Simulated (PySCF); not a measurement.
# TaBr₄−: ligand-field states

Wanted: ligand-field states for TaBr₄−.

Programs: PySCF 2.14.0, with routines of our own; each step states its level. All values are computed. Atoms count from 0.

## 1. The starting structure

5 atoms, charge -1, states of the metal's open shell are computed; geometry from: model geometry, bond lengths from ionic radii.

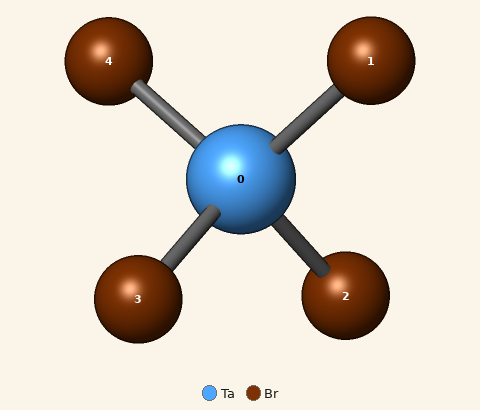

The starting geometry (tantalum blue, bromine brown); sticks join atoms by distance alone.

## 2. Ligand-field states: state-averaged CASSCF

The job: settings as JSON, then the geometry in Å.

```
{"job": {"kind": "lf", "basis": {"metal": "x2c-TZVPall", "ligand": "x2c-SVPall"}, "nevpt": true}, "charge": -1, "metal": "Ta", "open_shell": "d2"}
Ta     0.000000     0.000000     0.000000
Br     1.420281     1.420281     1.420282
Br    -1.420281    -1.420281     1.420282
Br    -1.420281     1.420281    -1.420282
Br     1.420281    -1.420281    -1.420282
```

Method: state-averaged CASSCF of the metal d shell, SC-NEVPT2 on the averaged canonical orbitals, state-interaction spin-orbit coupling.

Launch:

```sh
OMP_NUM_THREADS=1 python lf_run.py task.json out
```

The driver reads the jobs from task.json and runs them one after another.

The program printed:

```text
basis functions 209, electrons 214, active (2e, 5o)
stage 1: DIIS on the effective Fock matrix, level shift 0.30
cycle   1  E = -26017.3668227592  dE = -2.602e+04  max|g| = 8.009e-01
cycle   2  E = -26017.7630137954  dE = -3.962e-01  max|g| = 5.649e-01
cycle   3  E = -26017.9797585669  dE = -2.167e-01  max|g| = 2.927e-01
cycle   4  E = -26018.0806712959  dE = -1.009e-01  max|g| = 9.486e-02
cycle   5  E = -26018.1082655780  dE = -2.759e-02  max|g| = 3.064e-02
cycle   6  E = -26018.1151301670  dE = -6.865e-03  max|g| = 1.968e-02
cycle   7  E = -26018.1179347133  dE = -2.805e-03  max|g| = 1.110e-02
cycle   8  E = -26018.1188292264  dE = -8.945e-04  max|g| = 5.682e-03
cycle   9  E = -26018.1190786501  dE = -2.494e-04  max|g| = 2.668e-03
cycle  10  E = -26018.1191373731  dE = -5.872e-05  max|g| = 1.183e-03
cycle  11  E = -26018.1191510024  dE = -1.363e-05  max|g| = 5.749e-04
cycle  12  E = -26018.1191541068  dE = -3.104e-06  max|g| = 3.081e-04
cycle  13  E = -26018.1191547454  dE = -6.386e-07  max|g| = 1.608e-04
cycle  14  E = -26018.1191548815  dE = -1.361e-07  max|g| = 8.651e-05
cycle  15  E = -26018.1191549097  dE = -2.819e-08  max|g| = 4.632e-05
cycle  16  E = -26018.1191549160  dE = -6.356e-09  max|g| = 2.461e-05
cycle  17  E = -26018.1191549175  dE = -1.492e-09  max|g| = 1.324e-05
cycle  18  E = -26018.1191549179  dE = -3.856e-10  max|g| = 7.671e-06
converged average energy = -26018.1191549179

 mult deg   label        CASSCF/cm-1   NEVPT2/cm-1
   3   1   3A2                 0.0           0.0
   1   2   1E               8521.5        6883.1
   3   3   3T2              7371.9        7203.5
   3   3   3T1             11588.3       10628.7
   1   1   1A1             14633.6       12293.2
   1   3   1T2             15775.0       13998.5
   1   3   1T1             17078.2       15228.2
   3   3   3T1             17325.3       15915.3
   1   2   1E              21294.2       19521.8
   1   3   1T2             24793.4       22065.3
   1   1   1A1             37151.2       31121.2

spin-orbit levels / cm-1
      0.00  x3  3A2 0.88 3T2 0.10
   4677.52  x2  1E 0.44 3T2 0.37 3T1 0.19
   7866.13  x1  3T2 1.00
   8041.69  x3  3T2 0.75 3T1 0.11 3A2 0.10
   8072.15  x3  3T2 0.94 3T1 0.05
   9654.47  x2  3T2 0.50 1E 0.42 3T1 0.08
  10693.83  x1  3T1 0.54 1A1 0.34 3T1 0.10
  11092.64  x3  3T1 0.84 3T2 0.12
  11816.93  x2  3T1 0.76 1E 0.10 3T2 0.08
  12332.54  x3  3T1 0.90 1T1 0.04 3T2 0.04
  14149.61  x3  1T2 0.70 3T1 0.24 3T1 0.04
  14691.17  x1  1A1 0.64 3T1 0.22 3T1 0.13
  15463.95  x3  1T1 0.54 3T1 0.45
  16338.06  x1  3T1 0.75 3T1 0.23
  17705.63  x3  3T1 0.51 1T1 0.42 3T1 0.05
  18069.35  x2  3T1 0.88 3T2 0.05 1E 0.04
  18880.06  x3  3T1 0.72 1T2 0.26
  21195.38  x2  1E 0.91 3T1 0.05 3T1 0.04
  23571.09  x3  1T2 0.96
  32833.93  x1  1A1 0.97
```

Wall time 47 s (1 thread of Arm Neoverse V1, shared host); peak memory 0.67 GiB.

Warnings kept with the result: strongly covalent, metal-shell active space is small for this complex.

From this job:

| quantity | value |
| --- | --- |
| spin-orbit constant ζ | 1554 cm⁻¹ |

Powder susceptibility:

| T (K) | χT (cm³ K/mol) | μ(eff) |
| --- | --- | --- |
| 2 | 0.395 | 1.78 |
| 5 | 0.395 | 1.78 |
| 10 | 0.396 | 1.78 |
| 20 | 0.397 | 1.78 |
| 30 | 0.399 | 1.78 |
| 50 | 0.401 | 1.79 |
| 75 | 0.404 | 1.80 |
| 100 | 0.408 | 1.81 |
| 150 | 0.414 | 1.82 |
| 200 | 0.420 | 1.83 |
| 250 | 0.427 | 1.85 |
| 300 | 0.433 | 1.86 |

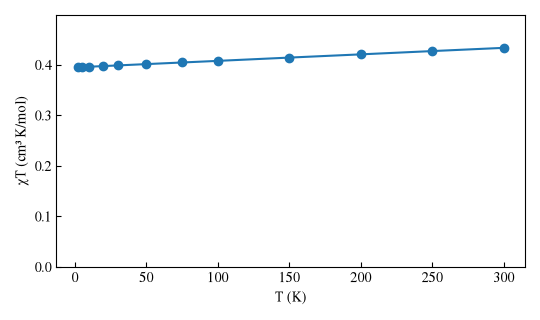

χT against temperature.

## 3. Ligand-field states: state-averaged CASSCF (angle to the S4 axis at 45°)

The job: settings as JSON, then the geometry in Å.

```
{"job": {"kind": "lf", "basis": {"metal": "x2c-TZVPall", "ligand": "x2c-SVPall"}, "nevpt": true, "reuse": true}, "charge": -1, "metal": "Ta", "open_shell": "d2"}
Ta     0.000000     0.000000     0.000000
Br     1.230000     1.230000     1.739483
Br    -1.230000    -1.230000     1.739483
Br    -1.230000     1.230000    -1.739483
Br     1.230000    -1.230000    -1.739483
```

With the program's defaults for keys left out, this is: state-averaged CASSCF of the metal d shell, SC-NEVPT2 on the averaged canonical orbitals, state-interaction spin-orbit coupling.

The program printed:

```text
basis functions 209, electrons 214, active (2e, 5o)
start from the orbitals of the previous structure
stage 1: DIIS on the effective Fock matrix, level shift 0.30
cycle   1  E = -26013.4500612556  dE = -2.601e+04  max|g| = 1.126e+02
cycle   2  E = -26017.7457835184  dE = -4.296e+00  max|g| = 6.805e-01
cycle   3  E = -26018.0445219586  dE = -2.987e-01  max|g| = 2.779e-01
cycle   4  E = -26018.0858578406  dE = -4.134e-02  max|g| = 6.781e-02
cycle   5  E = -26018.0990453673  dE = -1.319e-02  max|g| = 3.861e-02
cycle   6  E = -26018.1022733925  dE = -3.228e-03  max|g| = 2.182e-02
cycle   7  E = -26018.1033485235  dE = -1.075e-03  max|g| = 1.344e-02
cycle   8  E = -26018.1037624350  dE = -4.139e-04  max|g| = 7.053e-03
cycle   9  E = -26018.1038914388  dE = -1.290e-04  max|g| = 4.399e-03
cycle  10  E = -26018.1039315562  dE = -4.012e-05  max|g| = 2.676e-03
cycle  11  E = -26018.1039428632  dE = -1.131e-05  max|g| = 1.581e-03
cycle  12  E = -26018.1039465960  dE = -3.733e-06  max|g| = 9.287e-04
cycle  13  E = -26018.1039476954  dE = -1.099e-06  max|g| = 5.138e-04
cycle  14  E = -26018.1039480772  dE = -3.819e-07  max|g| = 2.583e-04
cycle  15  E = -26018.1039482008  dE = -1.236e-07  max|g| = 1.634e-04
cycle  16  E = -26018.1039482372  dE = -3.645e-08  max|g| = 9.130e-05
cycle  17  E = -26018.1039482485  dE = -1.127e-08  max|g| = 5.535e-05
cycle  18  E = -26018.1039482520  dE = -3.445e-09  max|g| = 3.167e-05
cycle  19  E = -26018.1039482531  dE = -1.106e-09  max|g| = 1.717e-05
cycle  20  E = -26018.1039482535  dE = -4.366e-10  max|g| = 8.550e-06
converged average energy = -26018.1039482535

 mult deg   label        CASSCF/cm-1   NEVPT2/cm-1
   3   1   3B1                 0.0           0.0
   3   1   3B2              3354.7        3056.1
   1   1   1A1              5538.1        4458.2
   3   1   3A2              7671.4        6935.6
   1   1   1B1             11042.2        8879.3
   1   1   1A1             12394.0       11162.5
   3   2   3E              10695.8       11280.6
   1   1   1A2             12289.5       11337.0
   1   1   1B2             14152.8       11861.9
   3   2   3E              13199.5       13402.6
   1   1   1A1             18887.8       16504.4
   1   2   1E              17591.2       16617.5
   3   2   3E              18554.4       17014.8
   1   2   1E              20621.9       19189.5
   1   2   1E              24789.3       22692.8
   3   1   3A2             23882.7       23747.3
   1   1   1B1             28361.3       27304.0
   1   1   1B2             32015.8       29744.1
   1   1   1A1             40798.1       35833.0

spin-orbit levels / cm-1
      0.00  x2  3B1 0.79 3B2 0.17
    496.58  x1  3B1 0.93 3E 0.04
   3289.86  x1  3B2 0.86 1B1 0.09 3E 0.05
   3564.42  x1  1A1 0.66 3A2 0.26 3E 0.05
   4862.61  x2  3B2 0.80 3B1 0.18
   8008.79  x2  3A2 0.97
   8694.88  x1  3A2 0.64 1A1 0.27 1A1 0.06
   9363.44  x1  1B1 0.57 3E 0.26 3B2 0.11
  11058.35  x1  3E 0.48 3E 0.29 1B2 0.15
  11792.34  x1  1A1 0.77 3E 0.18
  12111.98  x1  1A2 0.53 3E 0.46
  12216.87  x1  3E 0.54 1B1 0.30 3E 0.12
  12243.27  x1  1A2 0.37 3E 0.34 3E 0.27
  12427.01  x2  3E 0.92
  12540.77  x1  3E 0.55 3E 0.25 1A1 0.11
  12919.45  x1  1B2 0.62 3E 0.34
  14392.56  x2  3E 0.85 1E 0.07 1E 0.04
  14980.10  x1  3E 0.77 3E 0.17
  15280.20  x1  3E 0.66 1B2 0.13 3E 0.11
  16412.80  x1  3E 0.70 3E 0.15 1A2 0.08
  16459.13  x1  3E 0.64 3E 0.17 1A1 0.12
  17075.74  x2  3E 0.47 1E 0.45 3E 0.06
  17318.01  x1  3E 0.73 1A1 0.10 3E 0.05
  17715.61  x1  3E 0.91 3E 0.04
  18654.42  x1  1A1 0.81 3E 0.13 3A2 0.04
  18962.96  x2  3E 0.43 1E 0.37 1E 0.11
  19387.44  x1  3E 0.90 1B1 0.04
  19468.50  x1  3E 0.88 1B2 0.07
  20927.35  x2  1E 0.84 3E 0.07 3E 0.04
  24301.28  x2  1E 0.93
```

It took 40 s on 1 thread of Arm Neoverse V1, shared host; peak memory 0.68 GiB.

Warnings kept with the result: strongly covalent, metal-shell active space is small for this complex.

Key values:

| quantity | value |
| --- | --- |
| spin-orbit constant ζ | 1541 cm⁻¹ |

Powder susceptibility:

| T (K) | χT (cm³ K/mol) | μ(eff) |
| --- | --- | --- |
| 2 | 0.068 | 0.74 |
| 20 | 0.083 | 0.81 |
| 100 | 0.147 | 1.08 |
| 300 | 0.280 | 1.50 |

## 4. Ligand-field states: state-averaged CASSCF (angle to the S4 axis at 50°)

The job: settings as JSON, then the geometry in Å.

```
{"job": {"kind": "lf", "basis": {"metal": "x2c-TZVPall", "ligand": "x2c-SVPall"}, "nevpt": true, "reuse": true}, "charge": -1, "metal": "Ta", "open_shell": "d2"}
Ta     0.000000     0.000000     0.000000
Br     1.332521     1.332521     1.581258
Br    -1.332521    -1.332521     1.581258
Br    -1.332521     1.332521    -1.581258
Br     1.332521    -1.332521    -1.581258
```

With the program's defaults for keys left out, this is: state-averaged CASSCF of the metal d shell, SC-NEVPT2 on the averaged canonical orbitals, state-interaction spin-orbit coupling.

The program printed:

```text
basis functions 209, electrons 214, active (2e, 5o)
start from the orbitals of the previous structure
stage 1: DIIS on the effective Fock matrix, level shift 0.30
cycle   1  E = -26016.4185452208  dE = -2.602e+04  max|g| = 6.646e+01
cycle   2  E = -26017.9875568569  dE = -1.569e+00  max|g| = 4.527e-01
cycle   3  E = -26018.0956291476  dE = -1.081e-01  max|g| = 1.575e-01
cycle   4  E = -26018.1112556309  dE = -1.563e-02  max|g| = 6.494e-02
cycle   5  E = -26018.1147468515  dE = -3.491e-03  max|g| = 3.382e-02
cycle   6  E = -26018.1156608023  dE = -9.140e-04  max|g| = 1.716e-02
cycle   7  E = -26018.1159875596  dE = -3.268e-04  max|g| = 9.848e-03
cycle   8  E = -26018.1161021346  dE = -1.146e-04  max|g| = 4.628e-03
cycle   9  E = -26018.1161349561  dE = -3.282e-05  max|g| = 2.675e-03
cycle  10  E = -26018.1161443141  dE = -9.358e-06  max|g| = 1.514e-03
cycle  11  E = -26018.1161470358  dE = -2.722e-06  max|g| = 8.732e-04
cycle  12  E = -26018.1161478640  dE = -8.282e-07  max|g| = 4.976e-04
cycle  13  E = -26018.1161480943  dE = -2.303e-07  max|g| = 2.807e-04
cycle  14  E = -26018.1161481687  dE = -7.436e-08  max|g| = 1.572e-04
cycle  15  E = -26018.1161481918  dE = -2.314e-08  max|g| = 8.815e-05
cycle  16  E = -26018.1161481989  dE = -7.120e-09  max|g| = 4.940e-05
cycle  17  E = -26018.1161482011  dE = -2.157e-09  max|g| = 2.730e-05
cycle  18  E = -26018.1161482017  dE = -6.075e-10  max|g| = 1.502e-05
cycle  19  E = -26018.1161482019  dE = -1.855e-10  max|g| = 8.186e-06
converged average energy = -26018.1161482019

 mult deg   label        CASSCF/cm-1   NEVPT2/cm-1
   3   1   3B1                 0.0           0.0
   3   1   3B2              5266.9        5051.9
   1   1   1A1              7044.4        5731.1
   1   1   1B1              9876.6        7957.2
   3   1   3A2              9415.7        8249.2
   3   2   3E               8722.6        8749.8
   1   1   1A1             13915.3       11886.4
   3   2   3E              12375.1       11929.8
   1   1   1A2             14158.8       12618.0
   1   1   1B2             14926.4       12911.2
   1   2   1E              16465.5       14969.6
   3   2   3E              17405.2       15776.6
   1   2   1E              18795.6       16976.9
   1   1   1A1             19408.0       17475.1
   3   1   3A2             19875.7       19055.2
   1   2   1E              24139.5       21669.0
   1   1   1B1             24356.9       22731.1
   1   1   1B2             27926.6       25197.3
   1   1   1A1             38158.1       32425.5

spin-orbit levels / cm-1
      0.00  x2  3B1 0.86 3B2 0.09 3E 0.03
    190.18  x1  3B1 0.91 3E 0.07
   4257.68  x1  1A1 0.59 3A2 0.22 3E 0.14
   4393.09  x1  3B2 0.64 1B1 0.21 3E 0.10
   6296.04  x2  3B2 0.86 3B1 0.09 3E 0.03
   8097.33  x1  3E 0.46 3B2 0.27 1B1 0.23
   8816.76  x2  3A2 0.73 3E 0.23
   9165.23  x1  3E 0.71 3E 0.18 3B1 0.07
   9652.51  x1  3E 0.90 3E 0.09
   9678.96  x1  3A2 0.63 1A1 0.22 3E 0.06
  10131.91  x2  3E 0.70 3A2 0.23
  10324.64  x1  3E 0.73 1A1 0.14 3E 0.04
  10495.35  x1  1B1 0.48 3E 0.40 3E 0.07
  11739.40  x1  1A1 0.58 3E 0.30 3E 0.03
  12266.33  x1  3E 0.53 1B2 0.25 3E 0.19
  12794.28  x1  1A2 0.63 3E 0.34
  12904.70  x2  3E 0.81 1E 0.07 3B2 0.03
  13103.45  x1  3E 0.82 3E 0.08 3B2 0.04
  14062.80  x1  1B2 0.54 3E 0.28 3E 0.16
  14754.84  x1  3E 0.49 1A2 0.26 3E 0.21
  15179.60  x1  3E 0.50 1A1 0.38 3E 0.05
  15226.88  x2  1E 0.55 3E 0.35 3E 0.07
  16279.43  x1  3E 0.78 3E 0.09 3A2 0.04
  16692.54  x1  3E 0.77 1A2 0.11 3E 0.08
  16987.97  x2  3E 0.36 1E 0.33 3A2 0.15
  18049.53  x1  3E 0.89 1B1 0.04
  18461.09  x1  3E 0.79 1B2 0.17
  18728.45  x2  1E 0.60 3E 0.24 1E 0.11
  19156.28  x1  1A1 0.94 3A2 0.05
  20905.08  x1  3A2 0.89 3E 0.05
```

Run time: 39 s. Hardware: 1 thread of Arm Neoverse V1, shared host; peak memory 0.68 GiB.

Warnings kept with the result: strongly covalent, metal-shell active space is small for this complex.

In short:

| quantity | value |
| --- | --- |
| spin-orbit constant ζ | 1551 cm⁻¹ |

Powder susceptibility:

| T (K) | χT (cm³ K/mol) | μ(eff) |
| --- | --- | --- |
| 2 | 0.140 | 1.06 |
| 20 | 0.172 | 1.17 |
| 100 | 0.295 | 1.54 |
| 300 | 0.400 | 1.79 |

## 5. Ligand-field states: state-averaged CASSCF (angle to the S4 axis at 60°)

The job: settings as JSON, then the geometry in Å.

```
{"job": {"kind": "lf", "basis": {"metal": "x2c-TZVPall", "ligand": "x2c-SVPall"}, "nevpt": true, "reuse": true}, "charge": -1, "metal": "Ta", "open_shell": "d2"}
Ta     0.000000     0.000000     0.000000
Br     1.506436     1.506436     1.230000
Br    -1.506436    -1.506436     1.230000
Br    -1.506436     1.506436    -1.230000
Br     1.506436    -1.506436    -1.230000
```

With the program's defaults for keys left out, this is: state-averaged CASSCF of the metal d shell, SC-NEVPT2 on the averaged canonical orbitals, state-interaction spin-orbit coupling.

The program printed:

```text
basis functions 209, electrons 214, active (2e, 5o)
start from the orbitals of the previous structure
stage 1: DIIS on the effective Fock matrix, level shift 0.30
cycle   1  E = -26013.6032848150  dE = -2.601e+04  max|g| = 1.017e+02
cycle   2  E = -26017.7435171380  dE = -4.140e+00  max|g| = 5.775e-01
cycle   3  E = -26018.0509563726  dE = -3.074e-01  max|g| = 1.754e-01
cycle   4  E = -26018.0963017752  dE = -4.535e-02  max|g| = 1.154e-01
cycle   5  E = -26018.1108009184  dE = -1.450e-02  max|g| = 6.374e-02
cycle   6  E = -26018.1143566615  dE = -3.556e-03  max|g| = 3.123e-02
cycle   7  E = -26018.1155466579  dE = -1.190e-03  max|g| = 1.828e-02
cycle   8  E = -26018.1159732705  dE = -4.266e-04  max|g| = 9.273e-03
cycle   9  E = -26018.1160990388  dE = -1.258e-04  max|g| = 5.351e-03
cycle  10  E = -26018.1161361502  dE = -3.711e-05  max|g| = 3.093e-03
cycle  11  E = -26018.1161464900  dE = -1.034e-05  max|g| = 1.772e-03
cycle  12  E = -26018.1161497665  dE = -3.277e-06  max|g| = 9.838e-04
cycle  13  E = -26018.1161506251  dE = -8.586e-07  max|g| = 5.378e-04
cycle  14  E = -26018.1161509149  dE = -2.898e-07  max|g| = 2.903e-04
cycle  15  E = -26018.1161510090  dE = -9.409e-08  max|g| = 1.540e-04
cycle  16  E = -26018.1161510387  dE = -2.967e-08  max|g| = 8.123e-05
cycle  17  E = -26018.1161510483  dE = -9.666e-09  max|g| = 4.314e-05
cycle  18  E = -26018.1161510512  dE = -2.914e-09  max|g| = 2.403e-05
cycle  19  E = -26018.1161510522  dE = -9.786e-10  max|g| = 1.405e-05
cycle  20  E = -26018.1161510526  dE = -3.529e-10  max|g| = 9.071e-06
converged average energy = -26018.1161510526

 mult deg   label        CASSCF/cm-1   NEVPT2/cm-1
   3   1   3B1                 0.0           0.0
   1   1   1B1              6940.5        5648.9
   3   2   3E               6208.6        6128.4
   1   1   1A1              9630.4        7533.8
   3   2   3E              10535.6        9438.8
   3   1   3B2             10094.5        9926.8
   3   1   3A2             11726.6       11734.9
   1   1   1A1             14359.5       12374.5
   1   2   1E              14904.2       13039.0
   1   2   1E              15797.3       14271.5
   1   1   1B2             16738.0       15197.4
   3   1   3A2             18872.8       17003.1
   1   1   1B1             18827.1       17384.0
   3   2   3E              18963.0       18093.2
   1   1   1A2             21612.3       19821.7
   1   1   1B2             22699.2       20370.1
   1   1   1A1             24380.9       22298.4
   1   2   1E              26974.3       24334.1
   1   1   1A1             38877.2       33301.0

spin-orbit levels / cm-1
      0.00  x1  3B1 0.86 3E 0.12
    131.30  x2  3B1 0.89 3E 0.06
   4335.36  x1  1B1 0.62 3E 0.25 3B2 0.07
   4368.35  x1  3E 0.59 1A1 0.28 3A2 0.08
   6994.65  x1  3E 0.97
   7121.69  x2  3E 0.84 3A2 0.08 3B1 0.07
   7291.60  x1  3E 0.91 1B1 0.05 3B2 0.03
   7533.80  x1  3E 0.78 3B1 0.13 3E 0.05
   9613.12  x1  1A1 0.44 3E 0.24 3E 0.20
   9909.04  x1  3E 0.92 3E 0.06
   9972.71  x2  3E 0.66 3B2 0.29
  10626.84  x1  3E 0.57 1A1 0.24 1A1 0.08
  10834.26  x1  3E 0.42 1B1 0.33 3B2 0.18
  11157.34  x1  3E 0.95
  11328.70  x1  3B2 0.67 3E 0.26 1B1 0.04
  11369.06  x2  3B2 0.63 3E 0.29
  12189.18  x2  3A2 0.56 1E 0.34 3E 0.05
  12501.59  x1  1A1 0.43 3A2 0.37 3E 0.10
  14676.14  x1  3A2 0.48 1A1 0.38 3E 0.06
  14777.85  x2  1E 0.63 1E 0.24 3E 0.09
  15445.08  x2  1E 0.37 3A2 0.30 1E 0.22
  15476.84  x1  1B2 0.76 3E 0.20
  17529.10  x1  3A2 0.56 3E 0.33 1A1 0.05
  17862.10  x2  3A2 0.77 3E 0.16 1E 0.04
  18661.07  x1  3E 0.77 1A2 0.22
  19020.48  x1  1B1 0.92 3E 0.04
  20151.00  x1  3E 0.90 3B2 0.04
  20193.73  x1  3E 0.61 3A2 0.30
  20492.62  x2  3E 0.70 3A2 0.14 1E 0.12
  20732.17  x1  3E 0.74 1B2 0.21 1B2 0.03
```

It took 40 s on 1 thread of Arm Neoverse V1, shared host; peak memory 0.68 GiB.

Warnings kept with the result: strongly covalent, metal-shell active space is small for this complex.

In short:

| quantity | value |
| --- | --- |
| spin-orbit constant ζ | 1552 cm⁻¹ |

Powder susceptibility:

| T (K) | χT (cm³ K/mol) | μ(eff) |
| --- | --- | --- |
| 2 | 0.007 | 0.24 |
| 20 | 0.075 | 0.78 |
| 100 | 0.307 | 1.57 |
| 300 | 0.414 | 1.82 |

(Continued in part 2 of 2.)
